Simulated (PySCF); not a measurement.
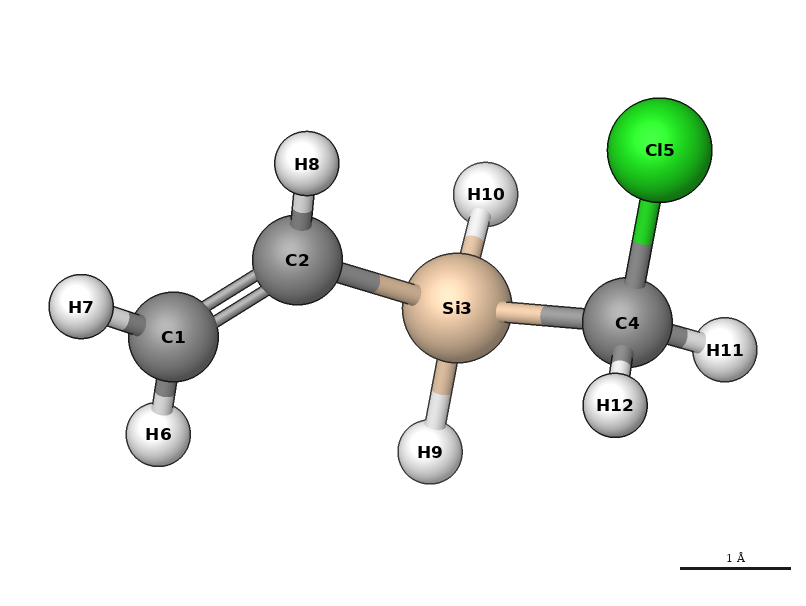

Orthographic view with a scale bar. The computed structure is the end point of a PBE0-D3(BJ)/def2-SVP optimisation. No frequency run is at hand to confirm it as a minimum.

Write Cartesian coordinates in Å in the frame of the picture: x to the right, y up, z towards the viewer, origin at the mean of the atomic positions.

```xyz
12
C3H7ClSi
C   -2.24  -0.27   0.29
C   -1.10   0.43   0.26
Si   0.36  -0.01  -0.81
C    1.92  -0.14   0.27
Cl   2.21   1.44   1.07
H   -2.38  -1.17  -0.33
H   -3.09   0.00   0.93
H   -1.02   1.31   0.91
H    0.11  -1.33  -1.47
H    0.62   1.03  -1.85
H    2.81  -0.39  -0.33
H    1.80  -0.90   1.05
```

Time and hardware: the PBE0-D3(BJ)/def2-SVP geometry optimisation behind this (12 atoms in its input) took 27 s on one thread of Arm Neoverse V2, with a peak memory of 0.46 GiB. The host was shared, so the time is rough.
